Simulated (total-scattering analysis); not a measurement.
# Amorphous Cu₇₁Ta₂₉: G(r) peak by peak

The sample is amorphous Cu₇₁Ta₂₉ at 300 K, 600 atoms in a periodic box. The method: classical molecular dynamics, EAM Cu-Ta potential (Zhou, Johnson and Wadley, Phys. Rev. B 69, 144113 (2004)). The density is 11.70 g/cm³. All curves are averages over 8.0 ps. How it was made: 600 atoms placed at random at 10.7 g/cm³, melted at 4440 K for 8 ps, cooled at 50 K/ps. So fast a quench leaves no time for crystals.

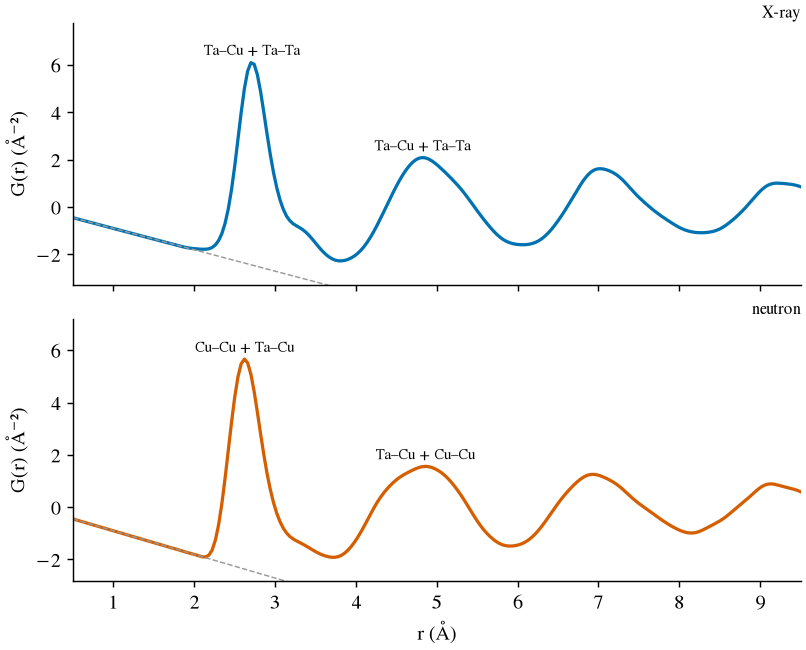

In the X-ray curve the peak at 2.71 Å comes mainly from Ta–Cu and Ta–Ta pairs together, that at 4.83 Å from Ta–Cu and Ta–Ta pairs together and that at 7.02 Å from Ta–Cu and Ta–Ta pairs together. In the neutron curve the peak at 2.62 Å comes mainly from Cu–Cu and Ta–Cu pairs together, that at 4.86 Å from Ta–Cu and Cu–Cu pairs together and that at 6.93 Å from Ta–Cu and Cu–Cu pairs together. X-rays bring out Ta–Ta (26 % of their weight at Q = 0, 7 % for neutrons), neutrons Cu–Cu (53 % against 24 %). At small r no two atoms meet, and G(r) follows −4πρ₀r (dashed) with ρ₀ = 0.0719 atoms per Å³. Measured curves are checked by that slope. The curves include the broadening of a measurement up to Q = 25 Å⁻¹ with a Lorch window.

Values given without a source come from calculations.

Run time: 79 s on 1 thread of Arm Neoverse V1, shared host (LAMMPS, dynamics of 65988 steps in all, Ta22Cu53, 600 atoms).
